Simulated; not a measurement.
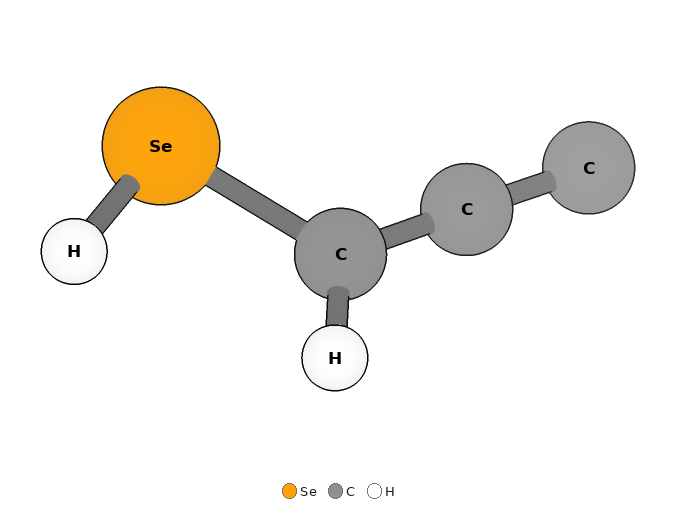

The computed structure is the end point of a PBE-D4/def2-SVP optimisation. No frequency run is at hand to confirm it as a minimum. Level of theory: RKS PBE-D4/def2-SVP.

**Estimate the dipole moment.**

6.19 D.

Cost: the run behind this (6 atoms in its input) took 22 s on 2 threads of Arm Neoverse V2. The host was shared, and the program was a development build.
